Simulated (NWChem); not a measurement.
Single-point calculation of GeCl$_{2}$

The run: single-point calculation of GeCl$_{2}$. Method and program: M06-2X/aug-cc-pVDZ, RKS (NWChem 7.3.0).

A bond length was changed on purpose from its optimised value. The run did not end well.

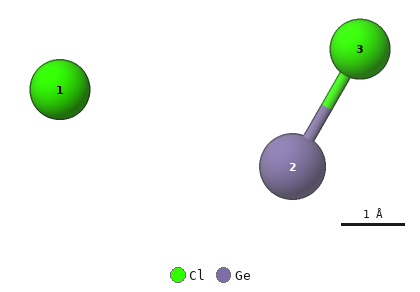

Fig. 1: The structure (ball-and-stick view, seen at a tilt; atoms are numbered from 1 in the order of the input). Sticks mark near contacts. Bond lengths as drawn: Cl–Ge 2.18 Å.

### The input
```
echo
start test
memory total 2200 mb

geometry units angstrom noautosym nocenter noautoz
  Cl       0.219208      -3.080741       1.426534
  Ge      -0.421210       0.067170      -0.832020
  Cl       0.486630       1.614500       0.409270
end

basis spherical bse
  * library aug-cc-pVDZ
end

dft
  xc m06-2x
  mult 1
  grid fine
  convergence energy 1e-08
  iterations 100
  mulliken
end

task dft
```

Launched with:
```bash
nwchem test.nw > test.out
```

### Log
```
============================== echo of input deck ==============================
echo
start test
memory total 2200 mb

geometry units angstrom noautosym nocenter noautoz
  Cl       0.219208      -3.080741       1.426534
  Ge      -0.421210       0.067170      -0.832020
  Cl       0.486630       1.614500       0.409270
end

basis spherical bse
  * library aug-cc-pVDZ
end

dft
  xc m06-2x
  mult 1
  grid fine
  convergence energy 1e-08
  iterations 100
  mulliken
end

task dft
================================================================================

             Northwest Computational Chemistry Package (NWChem) 7.3.0
             --------------------------------------------------------

           Job information
           ---------------

    nwchem branch   = 7.3.0
    use scalapack   = T
    input           = test.nw
    prefix          = test.
    data base       = ./test.db
    status          = startup
    nproc           =        1

           Memory information
           ------------------

    heap     =     72089594 doubles =      550.0 Mbytes
    stack    =     72089599 doubles =      550.0 Mbytes
    global   =    144179200 doubles =     1100.0 Mbytes (distinct from heap & stack)
    total    =    288358393 doubles =     2200.0 Mbytes
    verify   = yes
    hardfail = no

           Directory information
           ---------------------

  0 permanent = .
  0 scratch   = .

                                NWChem Input Module
                                -------------------

 Scaling coordinates for geometry "geometry" by  1.889725989
 (inverse scale =  0.529177249)

                             Geometry "geometry" -> ""
                             -------------------------

 Output coordinates in angstroms (scale by  1.889725989 to convert to a.u.)

  No.       Tag          Charge          X              Y              Z
 ---- ---------------- ---------- -------------- -------------- --------------
    1 Cl                  17.0000     0.21920800    -3.08074100     1.42653400
    2 Ge                  32.0000    -0.42121000     0.06717000    -0.83202000
    3 Cl                  17.0000     0.48663000     1.61450000     0.40927000

      Atomic Mass
      -----------

      Cl                34.968850
      Ge                73.921900

 Effective nuclear repulsion energy (a.u.)     237.0489157287

            Nuclear Dipole moment (a.u.)
            ----------------------------
        X                 Y               Z
 ---------------- ---------------- ----------------
    -2.7958004672   -43.0416406659     8.6625568440

            XYZ format geometry
            -------------------
     3
 geometry
 Cl                    0.21920800    -3.08074100     1.42653400
 Ge                   -0.42121000     0.06717000    -0.83202000
 Cl                    0.48663000     1.61450000     0.40927000

 ==============================================================================
                                internuclear distances
 ------------------------------------------------------------------------------
       center one      |      center two      | atomic units |  angstroms
 ------------------------------------------------------------------------------
    3 Cl               |   2 Ge               |     4.12255  |     2.18156
 ------------------------------------------------------------------------------
                         number of included internuclear distances:          1
 ==============================================================================

 Summary of "ao basis" -> "" (spherical)
 ------------------------------------------------------------------------------
       Tag                 Description            Shells   Functions and Types
 ---------------- ------------------------------  ------  ---------------------
 *                        aug-cc-pVDZ                 on all atoms

                                 NWChem DFT Module
                                 -----------------

                      Basis "ao basis" -> "ao basis" (spherical)
                      -----
  [basis functions not shown]

 Summary of "ao basis" -> "ao basis" (spherical)
 ------------------------------------------------------------------------------
       Tag                 Description            Shells   Functions and Types
 ---------------- ------------------------------  ------  ---------------------
 Cl                       aug-cc-pVDZ               11       27   5s4p2d
 Ge                       aug-cc-pVDZ               14       36   6s5p3d

 Summary of "ao basis" -> "ao basis" (spherical)
 ------------------------------------------------------------------------------
       Tag                 Description            Shells   Functions and Types
 ---------------- ------------------------------  ------  ---------------------
 Cl                       aug-cc-pVDZ               11       27   5s4p2d
 Ge                       aug-cc-pVDZ               14       36   6s5p3d

  Caching 1-el integrals
  itol2e modified to match energy
  convergence criterion.
  tol_rho modified to match energy
  convergence criterion.

            General Information
            -------------------
          SCF calculation type: DFT
          Wavefunction type:  closed shell.
          No. of atoms     :     3
          No. of electrons :    66
           Alpha electrons :    33
            Beta electrons :    33
          Charge           :     0
          Spin multiplicity:     1
          Use of symmetry is: off; symmetry adaption is: off
          Maximum number of iterations: 100
          AO basis - number of functions:    90
                     number of shells:    36
          Convergence on energy requested:  1.00D-08
          Convergence on density requested:  1.00D-05
          Convergence on gradient requested:  5.00D-04

              XC Information
              --------------
                       M06-2X Method XC Functional
                     Hartree-Fock (Exact) Exchange  0.540
                        M06-2X Exchange Functional  1.000
                      M06-2X Correlation Potential  1.000

             Grid Information
             ----------------
          Grid used for XC integration:  fine
          Radial quadrature: Mura-Knowles
          Angular quadrature: Lebedev.
          Tag              B.-S. Rad. Rad. Pts. Rad. Cut. Ang. Pts.
          ---              ---------- --------- --------- ---------
          Cl                  1.00      123          16.0       770
          Ge                  1.25      140          15.0       974
          Grid pruning is: on
          Number of quadrature shells:   386
          Spatial weights used:  Erf1

          Convergence Information
          -----------------------
          Convergence aids based upon iterative change in
          total energy or number of iterations.
          Levelshifting, if invoked, occurs when the
          HOMO/LUMO gap drops below (HL_TOL):  1.00D-02
          DIIS, if invoked, will attempt to extrapolate
          using up to (NFOCK): 10 stored Fock matrices.

                    Damping( 0%)  Levelshifting(0.5)       DIIS
                  --------------- ------------------- ---------------
          dE  on:    start            ASAP                start
          dE off:    2 iters        100 iters           100 iters

      Screening Tolerance Information
      -------------------------------
          Density screening/tol_rho:  1.00D-11
          AO Gaussian exp screening on grid/accAOfunc:  18
          CD Gaussian exp screening on grid/accCDfunc:  20
          XC Gaussian exp screening on grid/accXCfunc:  20
          Schwarz screening/accCoul:  1.00D-09

      Superposition of Atomic Density Guess
      -------------------------------------

 Sum of atomic energies:       -2994.23052782

      Non-variational initial energy
      ------------------------------

 Total energy =   -2994.065723
 1-e energy   =   -4637.367432
 2-e energy   =    1406.252793
 HOMO         =      -0.371106
 LUMO         =      -0.062171

   Time after variat. SCF:      3.8

     ---------------------------------------------
      Total Density - Mulliken Population Analysis
     ---------------------------------------------

    Atom       Charge   Shell Charges
 -----------   ------   -------------------------------------------------------
    1 Cl  17    17.98   2.00  2.01  0.98  0.99  0.01  6.00  3.37  2.52  0.10  0.00  0.00
    2 Ge  32    30.43   2.00  2.00  2.01  1.06  0.86  0.04  6.00  6.00  0.30  0.13  0.00  9.96  0.08 -0.01
    3 Cl  17    17.59   2.00  2.01  0.95  0.98  0.03  6.00  3.15  2.38  0.06  0.01  0.01
   Time prior to 1st pass:      3.8

 Grid_pts file          = ./test.gridpts.0
 Record size in doubles =  12289        No. of grid_pts per rec  =   3070
 Max. records in memory =    136        Max. recs in file   = *********

           Memory utilization after 1st SCF pass:
           Heap Space remaining (MW):       36.86            36858026
          Stack Space remaining (MW):       72.09            72088996

   convergence    iter        energy       DeltaE   RMS-Dens  Diis-err    time
 ---------------- ----- ----------------- --------- --------- ---------  ------
 d= 0,ls=0.0,diis     1  -2997.2029197290 -3.23D+03  3.14D-02  4.53D-01     9.5
 d= 0,ls=0.5,diis     2  -2993.5601496209  3.64D+00  4.87D-03  7.34D+00    15.0
 d= 0,ls=0.5,diis     3  -2994.0183021133 -4.58D-01  3.94D-03  5.04D+00    20.7
 d= 0,ls=0.5,diis     4  -2994.3705447781 -3.52D-01  4.96D-03  4.18D+00    26.2
 d= 0,ls=0.5,diis     5  -2994.8865734857 -5.16D-01  7.07D-03  4.96D+00    31.8
 d= 0,ls=0.5,diis     6  -2995.8245797659 -9.38D-01  7.22D-03  5.25D+00    37.4
 d= 0,ls=0.5,diis     7  -2996.7018690827 -8.77D-01  5.97D-03  2.46D+00    42.9
 d= 0,ls=0.5,diis     8  -2997.1346215725 -4.33D-01  4.19D-03  5.03D-01    48.5
 d= 0,ls=0.5,diis     9  -2997.2613286059 -1.27D-01  2.83D-03  6.19D-02    54.0
  Resetting Diis
 d= 0,ls=0.5,diis    10  -2997.2904593839 -2.91D-02  1.94D-03  3.27D-02    59.6
 d= 0,ls=0.5,diis    11  -2997.2947759811 -4.32D-03  2.27D-03  4.71D-02    65.3
 d= 0,ls=0.5,diis    12  -2997.3047414716 -9.97D-03  9.04D-04  6.65D-03    71.0
 d= 0,ls=0.5,diis    13  -2997.3075711149 -2.83D-03  7.30D-04  2.96D-03    76.6
 d= 0,ls=0.5,diis    14  -2997.3097472351 -2.18D-03  7.05D-04  2.01D-03    82.2
 d= 0,ls=0.5,diis    15  -2997.3116009998 -1.85D-03  6.31D-04  1.51D-03    87.9
 d= 0,ls=0.5,diis    16  -2997.3131165679 -1.52D-03  6.53D-04  1.23D-03    93.6
 d= 0,ls=0.5,diis    17  -2997.3145326930 -1.42D-03  6.57D-04  9.72D-04    99.2
 d= 0,ls=0.5,diis    18  -2997.3157823042 -1.25D-03  6.12D-04  8.17D-04   104.8
 d= 0,ls=0.5,diis    19  -2997.3168192479 -1.04D-03  6.38D-04  6.76D-04   110.5
 d= 0,ls=0.5,diis    20  -2997.3177654265 -9.46D-04  4.92D-04  5.33D-04   116.1
 d= 0,ls=0.5,diis    21  -2997.3184200984 -6.55D-04  6.15D-04  4.25D-04   121.7
 d= 0,ls=0.5,diis    22  -2997.3191050523 -6.85D-04  5.38D-04  3.49D-04   127.4
 d= 0,ls=0.5,diis    23  -2997.3196070073 -5.02D-04  4.28D-04  2.74D-04   133.0
 d= 0,ls=0.5,diis    24  -2997.3199447591 -3.38D-04  3.16D-04  1.98D-04   138.6
 d= 0,ls=0.5,diis    25  -2997.3201601045 -2.15D-04  2.56D-04  1.37D-04   144.3
 d= 0,ls=0.5,diis    26  -2997.3203083673 -1.48D-04  2.22D-04  8.78D-05   149.9
 d= 0,ls=0.5,diis    27  -2997.3204126689 -1.04D-04  1.68D-04  5.90D-05   155.6
 d= 0,ls=0.5,diis    28  -2997.3204786265 -6.60D-05  1.43D-04  4.13D-05   161.2
 d= 0,ls=0.5,diis    29  -2997.3205251693 -4.65D-05  1.32D-04  2.80D-05   166.9
 d= 0,ls=0.5,diis    30  -2997.3205600377 -3.49D-05  9.80D-05  1.74D-05   172.6
 d= 0,ls=0.5,diis    31  -2997.3205813120 -2.13D-05  7.79D-05  1.11D-05   178.2
 d= 0,ls=0.5,diis    32  -2997.3205952667 -1.40D-05  6.23D-05  7.12D-06   183.9
 d= 0,ls=0.5,diis    33  -2997.3206044333 -9.17D-06  5.27D-05  4.76D-06   189.5
 d= 0,ls=0.5,diis    34  -2997.3206108102 -6.38D-06  4.58D-05  3.20D-06   195.1
 d= 0,ls=0.5,diis    35  -2997.3206153058 -4.50D-06  3.75D-05  2.13D-06   200.7
 d= 0,ls=0.5,diis    36  -2997.3206182835 -2.98D-06  3.08D-05  1.42D-06   206.3
 d= 0,ls=0.5,diis    37  -2997.3206202556 -1.97D-06  2.52D-05  9.57D-07   212.0
 d= 0,ls=0.5,diis    38  -2997.3206215501 -1.29D-06  2.01D-05  6.40D-07   217.6
 d= 0,ls=0.5,diis    39  -2997.3206223880 -8.38D-07  1.56D-05  4.18D-07   223.2
 d= 0,ls=0.5,diis    40  -2997.3206229167 -5.29D-07  1.24D-05  2.66D-07   228.8
 d= 0,ls=0.5,diis    41  -2997.3206232564 -3.40D-07  9.80D-06  1.70D-07   234.5
 d= 0,ls=0.5,diis    42  -2997.3206234738 -2.17D-07  7.80D-06  1.10D-07   240.1
```

### Outcome

```csv
quantity,value
outcome,stopped at the time limit
basis functions,90
hardware,"1 thread of Intel Xeon (Granite Rapids), 32 GiB of memory available, shared host"
wall time,4.1 min
peak memory,0.11 GiB
```

The run was cut off by its time limit, so the output is incomplete.
